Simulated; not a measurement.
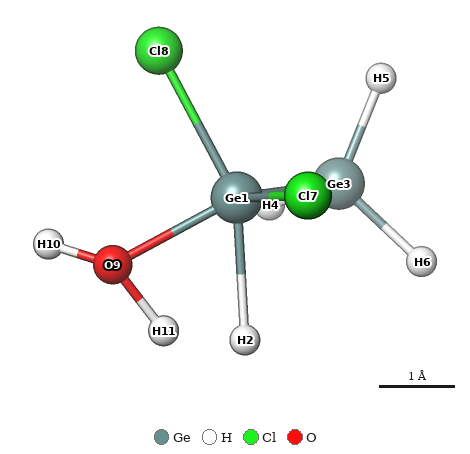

*The structure as given in the input (ball-and-stick view, seen at a tilt; atoms are numbered from 1 in the order of the input). Sticks mark near contacts.*

Bond lengths as drawn: Cl–Ge 2.15 to 2.23 Å, Ge–Ge 2.45 Å, Ge–H 1.53 to 1.92 Å, Ge–O 1.90 Å and H–O 0.95 to 1.14 Å.

# Molecular dynamics, with input and output: Ge₂H₆Cl₂O (part 1 of 4)

System: Ge₂H₆Cl₂O.
Method: RHF/def2-SVP.

It belongs to a series of runs on one base structure; here: dynamics from the highest image of the converged band. Figures and captions count atoms from 1; the log counts them from 0 in places.

The input
```yaml
crystal:
  periodic: [false, false, false]
  atoms:
    - { symbol: Ge, position_ang: [-0.326348, 0.277216, -0.319386] }
    - { symbol: H, position_ang: [0.054342, 0.75369, 1.502314] }
    - { symbol: Ge, position_ang: [2.056697, -0.160794, -0.661899] }
    - { symbol: H, position_ang: [2.34236, -1.525648, -0.025581] }
    - { symbol: H, position_ang: [2.353204, -0.193879, -2.160587] }
    - { symbol: H, position_ang: [2.857194, 0.933313, 0.044797] }
    - { symbol: Cl, position_ang: [-1.116218, 2.22284, -0.785454] }
    - { symbol: Cl, position_ang: [-1.210018, -0.98718, -1.93626] }
    - { symbol: O, position_ang: [-1.45686, -0.548586, 0.967119] }
    - { symbol: H, position_ang: [-1.845783, -1.417851, 0.95624] }
    - { symbol: H, position_ang: [-0.750967, 0.017177, 1.661597] }
basis:
  gaussian: { orbitals: def2-SVP }
hamiltonian:
  xc: hf
md:
  timestep: 0.5
  n_steps: 200
  ensemble: nve
  temperature: 300.0
  initial_velocities: maxwell_boltzmann
  seed: 3622
```

Hardware: 4 threads of Arm Neoverse V1, 24 GiB of memory available, shared host.

Command:
```bash
dft run input.yaml --threads 4 --pin off --max-ram 5120MiB --backend cpu --events-out ev --progress --plain --runs-dir out
```

The program's output
```
Engine: dft, aarch64-unknown-linux-gnu
Functional definition: HF
  exchange = exact_x
  correlation = 0
1488 factors; integrals over basis functions are off by at most 3.8e-4 eV
mean field evaluation 1: about -140059.8086 eV, gradient 3.3e1 eV
mean field evaluation 2: about -140059.8545 eV, gradient 3.3e1 eV
mean field evaluation 4: about -140062.6188 eV, gradient 3.1e0 eV
mean field evaluation 8: about -140062.6614 eV, gradient 2.7e-4 eV
mean field -140062.66144948 eV, -5147.2078703866 hartree, gradient 1.1e-5 eV, S^2 0.000000; 0 other end points of the search recorded, 0 dependent functions left out
the calculation of the forces begins
reference -140062.66144948 eV, -5147.2078703866 hartree; 56, 56 occupied and 88, 88 virtual orbitals, 1488 factors
md step     0: t =     0.00 fs  T =   300.0 K  F+E_penalty+E_count = -140062.66144948 eV  E_kin = 0.349002 eV  conserved = -140062.31244748 eV  (35 SCF iters)
these checks for a lower state are left out or cut short: starts, cluster_reference, orbital_swaps, neighbouring_geometries, increment
1488 factors; integrals over basis functions are off by at most 3.8e-4 eV
mean field evaluation 16: about -140062.6562 eV, gradient 2.2e-3 eV
mean field -140062.65621544 eV, -5147.2076780393 hartree, gradient 3.3e-5 eV, S^2 0.000000; 0 other end points of the search recorded, 0 dependent functions left out
the calculation of the forces begins
reference -140062.65621544 eV, -5147.2076780393 hartree; 56, 56 occupied and 88, 88 virtual orbitals, 1488 factors
md step     1: t =     0.50 fs  T =   295.6 K  F+E_penalty+E_count = -140062.65621544 eV  E_kin = 0.343919 eV  conserved = -140062.31229611 eV  (35 SCF iters)
[... from here on the SCF iterations and repeated set-up lines of each step are left out, up to the last step ...]
md step     2: t =     1.00 fs  T =   285.4 K  F+E_penalty+E_count = -140062.64401506 eV  E_kin = 0.332023 eV  conserved = -140062.31199221 eV  (37 SCF iters)
md step     3: t =     1.50 fs  T =   273.2 K  F+E_penalty+E_count = -140062.62950673 eV  E_kin = 0.317825 eV  conserved = -140062.31168133 eV  (36 SCF iters)
md step     4: t =     2.00 fs  T =   263.1 K  F+E_penalty+E_count = -140062.61754302 eV  E_kin = 0.306067 eV  conserved = -140062.31147579 eV  (37 SCF iters)
md step     5: t =     2.50 fs  T =   257.8 K  F+E_penalty+E_count = -140062.61136075 eV  E_kin = 0.299932 eV  conserved = -140062.31142915 eV  (36 SCF iters)
md step     6: t =     3.00 fs  T =   258.0 K  F+E_penalty+E_count = -140062.61170386 eV  E_kin = 0.300173 eV  conserved = -140062.31153099 eV  (35 SCF iters)
md step     7: t =     3.50 fs  T =   262.4 K  F+E_penalty+E_count = -140062.61700927 eV  E_kin = 0.305305 eV  conserved = -140062.31170456 eV  (35 SCF iters)
md step     8: t =     4.00 fs  T =   268.9 K  F+E_penalty+E_count = -140062.62466721 eV  E_kin = 0.312850 eV  conserved = -140062.31181719 eV  (35 SCF iters)
md step     9: t =     4.50 fs  T =   276.3 K  F+E_penalty+E_count = -140062.63314953 eV  E_kin = 0.321427 eV  conserved = -140062.31172231 eV  (35 SCF iters)
md step    10: t =     5.00 fs  T =   286.2 K  F+E_penalty+E_count = -140062.64425455 eV  E_kin = 0.332896 eV  conserved = -140062.31135820 eV  (35 SCF iters)
md step    11: t =     5.50 fs  T =   303.5 K  F+E_penalty+E_count = -140062.66396054 eV  E_kin = 0.353103 eV  conserved = -140062.31085784 eV  (36 SCF iters)
md step    12: t =     6.00 fs  T =   335.1 K  F+E_penalty+E_count = -140062.70034654 eV  E_kin = 0.389793 eV  conserved = -140062.31055307 eV  (34 SCF iters)
md step    13: t =     6.50 fs  T =   385.0 K  F+E_penalty+E_count = -140062.75866761 eV  E_kin = 0.447853 eV  conserved = -140062.31081475 eV  (34 SCF iters)
md step    14: t =     7.00 fs  T =   450.7 K  F+E_penalty+E_count = -140062.83609492 eV  E_kin = 0.524264 eV  conserved = -140062.31183102 eV  (34 SCF iters)
md step    15: t =     7.50 fs  T =   520.9 K  F+E_penalty+E_count = -140062.91941493 eV  E_kin = 0.605950 eV  conserved = -140062.31346471 eV  (35 SCF iters)
md step    16: t =     8.00 fs  T =   578.5 K  F+E_penalty+E_count = -140062.98799554 eV  E_kin = 0.672948 eV  conserved = -140062.31504723 eV  (34 SCF iters)
md step    17: t =     8.50 fs  T =   610.1 K  F+E_penalty+E_count = -140063.02490490 eV  E_kin = 0.709777 eV  conserved = -140062.31512756 eV  (34 SCF iters)
md step    18: t =     9.00 fs  T =   623.5 K  F+E_penalty+E_count = -140063.03779306 eV  E_kin = 0.725350 eV  conserved = -140062.31244309 eV  (34 SCF iters)
md step    19: t =     9.50 fs  T =   656.3 K  F+E_penalty+E_count = -140063.07248471 eV  E_kin = 0.763528 eV  conserved = -140062.30895648 eV  (36 SCF iters)
md step    20: t =    10.00 fs  T =   748.7 K  F+E_penalty+E_count = -140063.18030701 eV  E_kin = 0.870973 eV  conserved = -140062.30933351 eV  (35 SCF iters)
md step    21: t =    10.50 fs  T =   895.3 K  F+E_penalty+E_count = -140063.35505392 eV  E_kin = 1.041547 eV  conserved = -140062.31350694 eV  (35 SCF iters)
md step    22: t =    11.00 fs  T =  1046.9 K  F+E_penalty+E_count = -140063.53461583 eV  E_kin = 1.217940 eV  conserved = -140062.31667607 eV  (34 SCF iters)
md step    23: t =    11.50 fs  T =  1160.6 K  F+E_penalty+E_count = -140063.66697088 eV  E_kin = 1.350203 eV  conserved = -140062.31676797 eV  (34 SCF iters)
md step    24: t =    12.00 fs  T =  1228.8 K  F+E_penalty+E_count = -140063.74454477 eV  E_kin = 1.429529 eV  conserved = -140062.31501536 eV  (34 SCF iters)
md step    25: t =    12.50 fs  T =  1269.9 K  F+E_penalty+E_count = -140063.79028071 eV  E_kin = 1.477361 eV  conserved = -140062.31291993 eV  (34 SCF iters)
md step    26: t =    13.00 fs  T =  1309.9 K  F+E_penalty+E_count = -140063.83508618 eV  E_kin = 1.523834 eV  conserved = -140062.31125225 eV  (34 SCF iters)
md step    27: t =    13.50 fs  T =  1370.2 K  F+E_penalty+E_count = -140063.90442379 eV  E_kin = 1.594014 eV  conserved = -140062.31041024 eV  (34 SCF iters)
md step    28: t =    14.00 fs  T =  1461.5 K  F+E_penalty+E_count = -140064.01099864 eV  E_kin = 1.700271 eV  conserved = -140062.31072813 eV  (34 SCF iters)
md step    29: t =    14.50 fs  T =  1579.0 K  F+E_penalty+E_count = -140064.14936939 eV  E_kin = 1.836954 eV  conserved = -140062.31241500 eV  (34 SCF iters)
md step    30: t =    15.00 fs  T =  1700.4 K  F+E_penalty+E_count = -140064.29339115 eV  E_kin = 1.978159 eV  conserved = -140062.31523253 eV  (34 SCF iters)
md step    31: t =    15.50 fs  T =  1791.0 K  F+E_penalty+E_count = -140064.40147869 eV  E_kin = 2.083509 eV  conserved = -140062.31796997 eV  (34 SCF iters)
md step    32: t =    16.00 fs  T =  1821.6 K  F+E_penalty+E_count = -140064.43723388 eV  E_kin = 2.119135 eV  conserved = -140062.31809860 eV  (35 SCF iters)
md step    33: t =    16.50 fs  T =  1799.5 K  F+E_penalty+E_count = -140064.40711260 eV  E_kin = 2.093394 eV  conserved = -140062.31371843 eV  (35 SCF iters)
md step    34: t =    17.00 fs  T =  1781.5 K  F+E_penalty+E_count = -140064.38112755 eV  E_kin = 2.072439 eV  conserved = -140062.30868847 eV  (35 SCF iters)
md step    35: t =    17.50 fs  T =  1824.0 K  F+E_penalty+E_count = -140064.43193477 eV  E_kin = 2.121971 eV  conserved = -140062.30996351 eV  (35 SCF iters)
md step    36: t =    18.00 fs  T =  1914.1 K  F+E_penalty+E_count = -140064.54212423 eV  E_kin = 2.226798 eV  conserved = -140062.31532665 eV  (35 SCF iters)
md step    37: t =    18.50 fs  T =  1989.7 K  F+E_penalty+E_count = -140064.63254843 eV  E_kin = 2.314664 eV  conserved = -140062.31788436 eV  (35 SCF iters)
md step    38: t =    19.00 fs  T =  2012.5 K  F+E_penalty+E_count = -140064.65795059 eV  E_kin = 2.341223 eV  conserved = -140062.31672773 eV  (34 SCF iters)
md step    39: t =    19.50 fs  T =  1989.5 K  F+E_penalty+E_count = -140064.62874517 eV  E_kin = 2.314421 eV  conserved = -140062.31432445 eV  (34 SCF iters)
md step    40: t =    20.00 fs  T =  1947.9 K  F+E_penalty+E_count = -140064.57846653 eV  E_kin = 2.266115 eV  conserved = -140062.31235107 eV  (36 SCF iters)
md step    41: t =    20.50 fs  T =  1913.4 K  F+E_penalty+E_count = -140064.53713611 eV  E_kin = 2.225910 eV  conserved = -140062.31122627 eV  (35 SCF iters)
md step    42: t =    21.00 fs  T =  1901.1 K  F+E_penalty+E_count = -140064.52251473 eV  E_kin = 2.211587 eV  conserved = -140062.31092799 eV  (35 SCF iters)
md step    43: t =    21.50 fs  T =  1914.8 K  F+E_penalty+E_count = -140064.53910387 eV  E_kin = 2.227588 eV  conserved = -140062.31151597 eV  (36 SCF iters)
md step    44: t =    22.00 fs  T =  1946.1 K  F+E_penalty+E_count = -140064.57709259 eV  E_kin = 2.263934 eV  conserved = -140062.31315848 eV  (35 SCF iters)
md step    45: t =    22.50 fs  T =  1973.0 K  F+E_penalty+E_count = -140064.61087851 eV  E_kin = 2.295240 eV  conserved = -140062.31563874 eV  (30 SCF iters)
md step    46: t =    23.00 fs  T =  1966.0 K  F+E_penalty+E_count = -140064.60463507 eV  E_kin = 2.287133 eV  conserved = -140062.31750204 eV  (29 SCF iters)
md step    47: t =    23.50 fs  T =  1908.5 K  F+E_penalty+E_count = -140064.53626661 eV  E_kin = 2.220205 eV  conserved = -140062.31606209 eV  (29 SCF iters)
md step    48: t =    24.00 fs  T =  1825.5 K  F+E_penalty+E_count = -140064.43464743 eV  E_kin = 2.123729 eV  conserved = -140062.31091863 eV  (29 SCF iters)
md step    49: t =    24.50 fs  T =  1778.7 K  F+E_penalty+E_count = -140064.37718096 eV  E_kin = 2.069175 eV  conserved = -140062.30800588 eV  (30 SCF iters)
md step    50: t =    25.00 fs  T =  1799.5 K  F+E_penalty+E_count = -140064.40499997 eV  E_kin = 2.093394 eV  conserved = -140062.31160578 eV  (30 SCF iters)
md step    51: t =    25.50 fs  T =  1849.0 K  F+E_penalty+E_count = -140064.46730121 eV  E_kin = 2.151065 eV  conserved = -140062.31623601 eV  (30 SCF iters)
md step    52: t =    26.00 fs  T =  1870.5 K  F+E_penalty+E_count = -140064.49300269 eV  E_kin = 2.176060 eV  conserved = -140062.31694265 eV  (29 SCF iters)
md step    53: t =    26.50 fs  T =  1847.5 K  F+E_penalty+E_count = -140064.46412570 eV  E_kin = 2.149299 eV  conserved = -140062.31482674 eV  (29 SCF iters)
md step    54: t =    27.00 fs  T =  1801.0 K  F+E_penalty+E_count = -140064.40755643 eV  E_kin = 2.095193 eV  conserved = -140062.31236386 eV  (30 SCF iters)
md step    55: t =    27.50 fs  T =  1761.1 K  F+E_penalty+E_count = -140064.35950447 eV  E_kin = 2.048755 eV  conserved = -140062.31074957 eV  (30 SCF iters)
md step    56: t =    28.00 fs  T =  1749.2 K  F+E_penalty+E_count = -140064.34512583 eV  E_kin = 2.034938 eV  conserved = -140062.31018758 eV  (29 SCF iters)
md step    57: t =    28.50 fs  T =  1773.2 K  F+E_penalty+E_count = -140064.37340285 eV  E_kin = 2.062816 eV  conserved = -140062.31058705 eV  (29 SCF iters)
md step    58: t =    29.00 fs  T =  1827.3 K  F+E_penalty+E_count = -140064.43768259 eV  E_kin = 2.125795 eV  conserved = -140062.31188746 eV  (29 SCF iters)
md step    59: t =    29.50 fs  T =  1893.4 K  F+E_penalty+E_count = -140064.51675192 eV  E_kin = 2.202701 eV  conserved = -140062.31405108 eV  (29 SCF iters)
md step    60: t =    30.00 fs  T =  1943.3 K  F+E_penalty+E_count = -140064.57717244 eV  E_kin = 2.260677 eV  conserved = -140062.31649530 eV  (34 SCF iters)
md step    61: t =    30.50 fs  T =  1948.8 K  F+E_penalty+E_count = -140064.58456033 eV  E_kin = 2.267171 eV  conserved = -140062.31738936 eV  (34 SCF iters)
md step    62: t =    31.00 fs  T =  1906.5 K  F+E_penalty+E_count = -140064.53227879 eV  E_kin = 2.217856 eV  conserved = -140062.31442272 eV  (34 SCF iters)
md step    63: t =    31.50 fs  T =  1857.7 K  F+E_penalty+E_count = -140064.47048348 eV  E_kin = 2.161146 eV  conserved = -140062.30933716 eV  (34 SCF iters)
md step    64: t =    32.00 fs  T =  1860.7 K  F+E_penalty+E_count = -140064.47360894 eV  E_kin = 2.164652 eV  conserved = -140062.30895700 eV  (35 SCF iters)
md step    65: t =    32.50 fs  T =  1919.9 K  F+E_penalty+E_count = -140064.54744984 eV  E_kin = 2.233491 eV  conserved = -140062.31395838 eV  (34 SCF iters)
md step    66: t =    33.00 fs  T =  1979.7 K  F+E_penalty+E_count = -140064.62049996 eV  E_kin = 2.303045 eV  conserved = -140062.31745522 eV  (34 SCF iters)
md step    67: t =    33.50 fs  T =  1993.9 K  F+E_penalty+E_count = -140064.63637634 eV  E_kin = 2.319590 eV  conserved = -140062.31678617 eV  (33 SCF iters)
md step    68: t =    34.00 fs  T =  1963.5 K  F+E_penalty+E_count = -140064.59838508 eV  E_kin = 2.284229 eV  conserved = -140062.31415569 eV  (34 SCF iters)
md step    69: t =    34.50 fs  T =  1918.0 K  F+E_penalty+E_count = -140064.54301911 eV  E_kin = 2.231261 eV  conserved = -140062.31175839 eV  (35 SCF iters)
md step    70: t =    35.00 fs  T =  1887.7 K  F+E_penalty+E_count = -140064.50648958 eV  E_kin = 2.196058 eV  conserved = -140062.31043207 eV  (35 SCF iters)
md step    71: t =    35.50 fs  T =  1890.5 K  F+E_penalty+E_count = -140064.50954710 eV  E_kin = 2.199286 eV  conserved = -140062.31026146 eV  (35 SCF iters)
md step    72: t =    36.00 fs  T =  1928.5 K  F+E_penalty+E_count = -140064.55461825 eV  E_kin = 2.243478 eV  conserved = -140062.31114060 eV  (29 SCF iters)
md step    73: t =    36.50 fs  T =  1989.2 K  F+E_penalty+E_count = -140064.62707659 eV  E_kin = 2.314126 eV  conserved = -140062.31295069 eV  (28 SCF iters)
md step    74: t =    37.00 fs  T =  2047.9 K  F+E_penalty+E_count = -140064.69782178 eV  E_kin = 2.382437 eV  conserved = -140062.31538451 eV  (28 SCF iters)
md step    75: t =    37.50 fs  T =  2073.8 K  F+E_penalty+E_count = -140064.72987768 eV  E_kin = 2.412484 eV  conserved = -140062.31739352 eV  (28 SCF iters)
md step    76: t =    38.00 fs  T =  2045.8 K  F+E_penalty+E_count = -140064.69670004 eV  E_kin = 2.379922 eV  conserved = -140062.31677774 eV  (27 SCF iters)
md step    77: t =    38.50 fs  T =  1979.1 K  F+E_penalty+E_count = -140064.61452744 eV  E_kin = 2.302329 eV  conserved = -140062.31219869 eV  (28 SCF iters)
md step    78: t =    39.00 fs  T =  1931.3 K  F+E_penalty+E_count = -140064.55469691 eV  E_kin = 2.246781 eV  conserved = -140062.30791574 eV  (29 SCF iters)
md step    79: t =    39.50 fs  T =  1949.7 K  F+E_penalty+E_count = -140064.57830132 eV  E_kin = 2.268191 eV  conserved = -140062.31011019 eV  (29 SCF iters)
md step    80: t =    40.00 fs  T =  2010.6 K  F+E_penalty+E_count = -140064.65463713 eV  E_kin = 2.339024 eV  conserved = -140062.31561348 eV  (29 SCF iters)
md step    81: t =    40.50 fs  T =  2049.8 K  F+E_penalty+E_count = -140064.70245210 eV  E_kin = 2.384669 eV  conserved = -140062.31778308 eV  (28 SCF iters)
md step    82: t =    41.00 fs  T =  2034.5 K  F+E_penalty+E_count = -140064.68299399 eV  E_kin = 2.366865 eV  conserved = -140062.31612903 eV  (28 SCF iters)
md step    83: t =    41.50 fs  T =  1978.8 K  F+E_penalty+E_count = -140064.61527300 eV  E_kin = 2.301993 eV  conserved = -140062.31328038 eV  (29 SCF iters)
md step    84: t =    42.00 fs  T =  1916.6 K  F+E_penalty+E_count = -140064.54062532 eV  E_kin = 2.229613 eV  conserved = -140062.31101233 eV  (29 SCF iters)
md step    85: t =    42.50 fs  T =  1877.6 K  F+E_penalty+E_count = -140064.49416713 eV  E_kin = 2.184279 eV  conserved = -140062.30988858 eV  (29 SCF iters)
md step    86: t =    43.00 fs  T =  1877.3 K  F+E_penalty+E_count = -140064.49384293 eV  E_kin = 2.183890 eV  conserved = -140062.30995248 eV  (29 SCF iters)
md step    87: t =    43.50 fs  T =  1914.7 K  F+E_penalty+E_count = -140064.53854245 eV  E_kin = 2.227394 eV  conserved = -140062.31114837 eV  (29 SCF iters)
md step    88: t =    44.00 fs  T =  1973.3 K  F+E_penalty+E_count = -140064.60896449 eV  E_kin = 2.295616 eV  conserved = -140062.31334879 eV  (30 SCF iters)
md step    89: t =    44.50 fs  T =  2024.1 K  F+E_penalty+E_count = -140064.67071810 eV  E_kin = 2.354703 eV  conserved = -140062.31601485 eV  (28 SCF iters)
md step    90: t =    45.00 fs  T =  2034.9 K  F+E_penalty+E_count = -140064.68480157 eV  E_kin = 2.367244 eV  conserved = -140062.31755753 eV  (28 SCF iters)
md step    91: t =    45.50 fs  T =  1992.5 K  F+E_penalty+E_count = -140064.63351189 eV  E_kin = 2.318007 eV  conserved = -140062.31550531 eV  (28 SCF iters)
md step    92: t =    46.00 fs  T =  1929.1 K  F+E_penalty+E_count = -140064.55423633 eV  E_kin = 2.244209 eV  conserved = -140062.31002734 eV  (29 SCF iters)
md step    93: t =    46.50 fs  T =  1909.4 K  F+E_penalty+E_count = -140064.52872818 eV  E_kin = 2.221267 eV  conserved = -140062.30746146 eV  (29 SCF iters)
md step    94: t =    47.00 fs  T =  1961.1 K  F+E_penalty+E_count = -140064.59309315 eV  E_kin = 2.281411 eV  conserved = -140062.31168174 eV  (29 SCF iters)
md step    95: t =    47.50 fs  T =  2038.0 K  F+E_penalty+E_count = -140064.68755445 eV  E_kin = 2.370837 eV  conserved = -140062.31671721 eV  (34 SCF iters)
md step    96: t =    48.00 fs  T =  2078.0 K  F+E_penalty+E_count = -140064.73503771 eV  E_kin = 2.417444 eV  conserved = -140062.31759370 eV  (35 SCF iters)
md step    97: t =    48.50 fs  T =  2063.1 K  F+E_penalty+E_count = -140064.71550188 eV  E_kin = 2.400065 eV  conserved = -140062.31543672 eV  (34 SCF iters)
md step    98: t =    49.00 fs  T =  2015.3 K  F+E_penalty+E_count = -140064.65724125 eV  E_kin = 2.344508 eV  conserved = -140062.31273355 eV  (34 SCF iters)
md step    99: t =    49.50 fs  T =  1968.6 K  F+E_penalty+E_count = -140064.60090900 eV  E_kin = 2.290130 eV  conserved = -140062.31077901 eV  (36 SCF iters)
md step   100: t =    50.00 fs  T =  1949.2 K  F+E_penalty+E_count = -140064.57754355 eV  E_kin = 2.267609 eV  conserved = -140062.30993424 eV  (36 SCF iters)
md step   101: t =    50.50 fs  T =  1969.1 K  F+E_penalty+E_count = -140064.60098179 eV  E_kin = 2.290727 eV  conserved = -140062.31025488 eV  (35 SCF iters)
md step   102: t =    51.00 fs  T =  2023.8 K  F+E_penalty+E_count = -140064.66614274 eV  E_kin = 2.354387 eV  conserved = -140062.31175528 eV  (36 SCF iters)
md step   103: t =    51.50 fs  T =  2093.0 K  F+E_penalty+E_count = -140064.74912318 eV  E_kin = 2.434829 eV  conserved = -140062.31429378 eV  (34 SCF iters)
md step   104: t =    52.00 fs  T =  2143.7 K  F+E_penalty+E_count = -140064.81091889 eV  E_kin = 2.493862 eV  conserved = -140062.31705677 eV  (34 SCF iters)
md step   105: t =    52.50 fs  T =  2144.2 K  F+E_penalty+E_count = -140064.81230527 eV  E_kin = 2.494377 eV  conserved = -140062.31792795 eV  (35 SCF iters)
```

The run behind this (11 atoms in its input) took 7.4 min (wall time) on 4 threads of Arm Neoverse V1. The machine was shared with other jobs. The program was a development build.
